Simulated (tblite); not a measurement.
# Run report: C3H9AlS, geometry relaxation (part 1 of 2)

C3H9AlS, computed with GFN2-xTB geometry optimisation, gas phase (tblite 0.8.0).

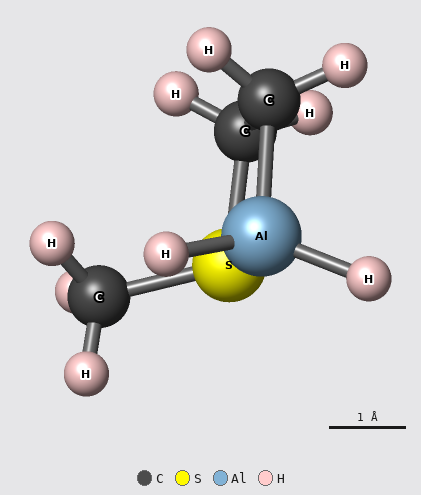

**Figure 1.** The starting structure (ball-and-stick view, seen at a tilt). Sticks mark near contacts. Bond lengths as drawn: Al–C 1.96 Å, Al–H 1.59 to 1.60 Å, Al–S 2.17 Å, C–C 1.56 Å, C–H 1.10 to 1.12 Å and C–S 1.79 Å.

## Results in brief

```json
{"quantity": "outcome", "value": "converged"}
{"quantity": "total energy", "value": "−416.8787 eV"}
{"quantity": "hardware", "value": "1 CPU thread, shared host"}
{"quantity": "wall time", "value": "0.98 s"}
{"quantity": "peak memory", "value": "0.18 GiB"}
```

## The input
```
{"job": {"kind": "relax", "xc": "GFN2-xTB", "basis": "xTB"}, "charge": 0, "multiplicity": 1}
C      1.970700     0.012900     0.817500
S      0.943000    -0.301700    -0.616900
C     -0.523400    -1.210800    -0.127500
C     -1.661900    -0.156400    -0.251100
Al    -0.504900     1.304000    -0.852900
H      2.686500     0.815700     0.576100
H      1.327900     0.341400     1.665900
H      2.514300    -0.903800     1.101700
H     -0.435900    -1.591200     0.909900
H     -0.707300    -2.051500    -0.829000
H     -2.122400     0.053500     0.743100
H     -2.421100    -0.454900    -1.001200
H     -0.743600     1.683400    -2.384000
H     -0.322700     2.458900     0.226200
```

The first line tells a small driver script what to run in tblite; the rest is the geometry in Å.

Launched with:
```bash
OMP_NUM_THREADS=1 python <driver script> task.json out
```

## Output
```
step      E/eV     max force
  0    -415.86442    4.112
  1    -416.28671    2.221
  2    -416.50888    0.843
  3    -416.56491    0.514
  4    -416.60610    0.580
  5    -416.63634    0.472
  6    -416.65455    0.404
  7    -416.66893    0.373
  8    -416.68667    0.496
  9    -416.70279    0.399
 10    -416.71428    0.264
 11    -416.72147    0.230
 12    -416.72628    0.239
 13    -416.73137    0.237
 14    -416.73744    0.200
 15    -416.74284    0.215
 16    -416.74640    0.145
 17    -416.74886    0.126
 18    -416.75138    0.132
 19    -416.75438    0.171
 20    -416.75774    0.190
 21    -416.76081    0.139
 22    -416.76355    0.135
 23    -416.76646    0.140
 24    -416.76989    0.158
 25    -416.77378    0.178
 26    -416.77757    0.197
 27    -416.78069    0.169
 28    -416.78357    0.179
 29    -416.78689    0.170
 30    -416.78995    0.161
 31    -416.79216    0.164
 32    -416.79380    0.134
 33    -416.79541    0.145
 34    -416.79740    0.146
 35    -416.79978    0.155
 36    -416.80233    0.172
 37    -416.80502    0.169
 38    -416.80782    0.188
 39    -416.81017    0.142
 40    -416.81161    0.083
 41    -416.81240    0.077
 42    -416.81300    0.074
 43    -416.81374    0.083
 44    -416.81451    0.092
 45    -416.81517    0.073
 46    -416.81566    0.051
 47    -416.81607    0.056
 48    -416.81659    0.062
 49    -416.81730    0.084
 50    -416.81811    0.098
 51    -416.81905    0.101
 52    -416.82026    0.096
 53    -416.82191    0.101
 54    -416.82385    0.119
 55    -416.82538    0.080
 56    -416.82626    0.069
 57    -416.82688    0.073
 58    -416.82750    0.067
 59    -416.82834    0.084
 60    -416.82956    0.109
 61    -416.83111    0.120
 62    -416.83278    0.136
 63    -416.83450    0.147
 64    -416.83629    0.102
 65    -416.83780    0.105
 66    -416.84017    0.150
 67    -416.84411    0.256
 68    -416.84835    0.345
 69    -416.85296    0.271
 70    -416.85547    0.432
 71    -416.86063    0.163
 72    -416.86259    0.123
 73    -416.86610    0.151
 74    -416.86751    0.133
 75    -416.86849    0.065
 76    -416.86924    0.062
 77    -416.86997    0.080
 78    -416.87062    0.067
 79    -416.87140    0.057
 80    -416.87240    0.073
 81    -416.87318    0.067
 82    -416.87384    0.059
 83    -416.87449    0.062
 84    -416.87520    0.066
 85    -416.87593    0.061
 86    -416.87657    0.053
 87    -416.87703    0.052
 88    -416.87735    0.043
 89    -416.87760    0.046
 90    -416.87783    0.037
 91    -416.87803    0.037
 92    -416.87819    0.027
 93    -416.87829    0.019
 94    -416.87836    0.017
 95    -416.87841    0.018
 96    -416.87845    0.018
 97    -416.87849    0.018
 98    -416.87854    0.017
 99    -416.87859    0.017
100    -416.87864    0.014
101    -416.87869    0.013
102    -416.87871    0.009
```

## Trajectory as extended XYZ (Å, eV, eV/Å), 16 of the 103 frames kept, from step=0 to step=102
```
14
Properties=species:S:1:pos:R:3:forces:R:3 step=0 energy=-415.86442
C     1.9707    0.0129    0.8175    0.1400   0.1320   1.4240
S     0.9430   -0.3017   -0.6169    2.8490  -1.8490  -1.1270
C    -0.5234   -1.2108   -0.1275   -1.6900  -0.3620   0.6320
C    -1.6619   -0.1564   -0.2511   -0.4240  -0.3160   0.3460
Al   -0.5049    1.3040   -0.8529   -2.2380   3.3790  -0.6940
H     2.6865    0.8157    0.5761   -0.3870  -0.4050   0.0130
H     1.3279    0.3414    1.6659    0.4800  -0.1420  -0.4990
H     2.5143   -0.9038    1.1017   -0.2330   0.4120  -0.1640
H    -0.4359   -1.5912    0.9099    0.1930   0.0570  -0.6260
H    -0.7073   -2.0515   -0.8290    0.5160   0.4280   0.4490
H    -2.1224    0.0535    0.7431   -0.1790  -0.5930  -0.6120
H    -2.4211   -0.4549   -1.0012    0.0020  -0.2280   0.7620
H    -0.7436    1.6834   -2.3840    0.5090  -0.1880   0.2760
H    -0.3227    2.4589    0.2262    0.4620  -0.3240  -0.1820
14
Properties=species:S:1:pos:R:3:forces:R:3 step=7 energy=-416.66893
C     1.9651   -0.0052    0.8405    0.0080  -0.0090   0.0580
S     1.0479   -0.4296   -0.6843    0.0060   0.3710  -0.0390
C    -0.5361   -1.1761   -0.1290   -0.2930  -0.0610   0.0770
C    -1.6774   -0.1405   -0.2317   -0.0590  -0.2030   0.1010
Al   -0.7004    1.4694   -0.8801    0.2390  -0.0160  -0.0360
H     2.6632    0.7897    0.5836   -0.0880  -0.0790  -0.0560
H     1.3138    0.3408    1.6406   -0.1130  -0.0560  -0.1720
H     2.5223   -0.8882    1.1454   -0.0770   0.0360   0.0580
H    -0.3998   -1.5750    0.8758    0.1160   0.1050  -0.0030
H    -0.6738   -2.0242   -0.8025   -0.0210   0.0770  -0.0090
H    -2.1890   -0.0382    0.7340    0.0260  -0.1530   0.0930
H    -2.4515   -0.5125   -0.9168    0.0180  -0.1180   0.0140
H    -0.6630    1.7135   -2.4156    0.1060   0.1200   0.0760
H    -0.2221    2.4756    0.2180    0.1320  -0.0130  -0.1630
14
Properties=species:S:1:pos:R:3:forces:R:3 step=14 energy=-416.73744
C     1.9352   -0.0039    0.8329   -0.0520   0.0200  -0.0390
S     1.0337   -0.3691   -0.7152   -0.1220  -0.0400   0.1030
C    -0.5420   -1.1604   -0.1268    0.1560   0.0040  -0.0540
C    -1.7104   -0.1570   -0.2023    0.1060  -0.1520   0.0480
Al   -0.6862    1.4621   -0.8771   -0.0110  -0.1170   0.0690
H     2.6476    0.7778    0.5778   -0.0710  -0.0260   0.0980
H     1.2432    0.3410    1.5993    0.0560   0.0310  -0.1080
H     2.4747   -0.8923    1.1628   -0.1690   0.0700  -0.0800
H    -0.3390   -1.5386    0.8763   -0.0060   0.0560  -0.0880
H    -0.6700   -2.0080   -0.8008   -0.0020   0.0130   0.0490
H    -2.2075   -0.1265    0.7775    0.0200   0.0520  -0.0200
H    -2.4670   -0.5731   -0.8853    0.0200   0.0790   0.0110
H    -0.5919    1.7707   -2.3917   -0.0080  -0.0040  -0.0380
H    -0.1209    2.4769    0.1504    0.0840   0.0150   0.0480
14
Properties=species:S:1:pos:R:3:forces:R:3 step=20 energy=-416.75774
C     1.8907    0.0124    0.8123    0.0060   0.0180   0.0380
S     1.0252   -0.3570   -0.7426   -0.0400  -0.0440  -0.0330
C    -0.5232   -1.1684   -0.1327    0.0930   0.0200  -0.0240
C    -1.6941   -0.1788   -0.1829   -0.0400   0.1830  -0.0340
Al   -0.6783    1.4482   -0.8575    0.0750   0.0850  -0.0110
H     2.6264    0.7813    0.6052    0.0440   0.0050  -0.0800
H     1.2043    0.3767    1.5690   -0.1390   0.0160  -0.0230
H     2.3868   -0.8958    1.1377    0.0040  -0.0210   0.0770
H    -0.3039   -1.5236    0.8702    0.0480  -0.0630   0.0310
H    -0.6589   -2.0224   -0.7916    0.0000  -0.0660  -0.0160
H    -2.1948   -0.1459    0.7928    0.0340  -0.0270   0.0600
H    -2.4582   -0.5662   -0.8708   -0.0020  -0.0120  -0.0430
H    -0.5771    1.7751   -2.3754   -0.0740  -0.0410   0.0200
H    -0.0456    2.4637    0.1441   -0.0080  -0.0540   0.0370
14
Properties=species:S:1:pos:R:3:forces:R:3 step=27 energy=-416.78069
C     1.8276    0.0337    0.7951   -0.0050  -0.0320  -0.0370
S     1.0315   -0.3712   -0.7836    0.1070  -0.0480  -0.1210
C    -0.4942   -1.1732   -0.1473    0.0110  -0.0660   0.0090
C    -1.6556   -0.1654   -0.1622    0.0050  -0.0010   0.0260
Al   -0.6356    1.4619   -0.8327   -0.0200  -0.0790   0.0210
H     2.6028    0.7659    0.5933   -0.0240   0.0170   0.0290
H     1.0859    0.4345    1.4822    0.0440   0.0800  -0.0030
H     2.2702   -0.8802    1.1781    0.0150   0.0080   0.1050
H    -0.2408   -1.5338    0.8464   -0.0180   0.0120   0.0920
H    -0.6500   -2.0466   -0.7764   -0.0680   0.0180  -0.1410
H    -2.1449   -0.1746    0.8198   -0.0240   0.0020   0.0200
H    -2.4232   -0.5304   -0.8620    0.0150   0.0370   0.0020
H    -0.6245    1.7534   -2.3625   -0.0180   0.0430   0.0590
H     0.0500    2.4255    0.1896   -0.0190   0.0080  -0.0600
14
Properties=species:S:1:pos:R:3:forces:R:3 step=34 energy=-416.79740
C     1.7985    0.0410    0.7822   -0.0210   0.0280   0.0010
S     1.0570   -0.4209   -0.8095    0.0820   0.0500   0.0190
C    -0.4775   -1.1954   -0.1613   -0.1210  -0.0130   0.0400
C    -1.6235   -0.1651   -0.1345    0.0090  -0.0610   0.0070
Al   -0.6053    1.4468   -0.8120   -0.0480  -0.0500   0.0200
H     2.5892    0.7589    0.5884    0.0240  -0.0320  -0.0190
H     1.0339    0.5000    1.4075    0.0100   0.0330   0.0180
H     2.2045   -0.8520    1.2511   -0.0160   0.0410  -0.0180
H    -0.2152   -1.5531    0.8334   -0.0420  -0.1270  -0.0590
H    -0.6734   -2.0459   -0.8139    0.0090   0.0090   0.0430
H    -2.1212   -0.1988    0.8444    0.0290  -0.0270  -0.0450
H    -2.3920   -0.4896   -0.8556    0.0150   0.0340   0.0390
H    -0.6680    1.7634   -2.3253    0.0150   0.0290  -0.0490
H     0.0922    2.4104    0.1830    0.0540   0.0860   0.0030
14
Properties=species:S:1:pos:R:3:forces:R:3 step=41 energy=-416.81240
C     1.7726    0.0704    0.7817   -0.0130  -0.0060   0.0040
S     1.0709   -0.4560   -0.8050   -0.0420  -0.0090   0.0270
C    -0.4766   -1.2368   -0.1712   -0.0340   0.0030  -0.0060
C    -1.5933   -0.1784   -0.1009    0.0280  -0.0120   0.0150
Al   -0.5806    1.4403   -0.7900    0.0000   0.0340   0.0000
H     2.6003    0.7425    0.5755   -0.0170  -0.0100  -0.0320
H     1.0048    0.5945    1.3518    0.0190   0.0050   0.0350
H     2.1329   -0.8051    1.3137   -0.0270  -0.0080   0.0150
H    -0.2239   -1.6661    0.7984    0.0050   0.0360  -0.0280
H    -0.6962   -2.0560   -0.8550    0.0320   0.0440  -0.0540
H    -2.0976   -0.2434    0.8713    0.0170  -0.0010  -0.0070
H    -2.3701   -0.4414   -0.8398    0.0270  -0.0210   0.0340
H    -0.6956    1.7888   -2.3001    0.0040  -0.0570   0.0120
H     0.1517    2.4463    0.1476    0.0010   0.0030  -0.0140
14
Properties=species:S:1:pos:R:3:forces:R:3 step=48 energy=-416.81659
C     1.7568    0.0771    0.7869    0.0140   0.0040   0.0030
S     1.0711   -0.4599   -0.7989   -0.0290   0.0060  -0.0210
C    -0.4764   -1.2439   -0.1813    0.0350   0.0140  -0.0160
C    -1.5814   -0.1781   -0.0860    0.0040  -0.0400   0.0140
Al   -0.5748    1.4410   -0.7782    0.0260   0.0450  -0.0300
H     2.5944    0.7282    0.5594    0.0410   0.0120   0.0450
H     1.0026    0.6276    1.3507   -0.0200   0.0080  -0.0050
H     2.0960   -0.7941    1.3377    0.0150  -0.0250   0.0180
H    -0.2250   -1.6949    0.7783    0.0010  -0.0030  -0.0310
H    -0.6933   -2.0407   -0.8923   -0.0130   0.0270   0.0010
H    -2.0804   -0.2557    0.8865   -0.0050   0.0020   0.0270
H    -2.3588   -0.4333   -0.8243   -0.0490   0.0110   0.0020
H    -0.7042    1.7632   -2.2931    0.0000  -0.0460   0.0110
H     0.1729    2.4631    0.1325   -0.0200  -0.0160  -0.0180
```

Hardware used: one thread of Arm Neoverse N1. The machine was shared with other jobs.
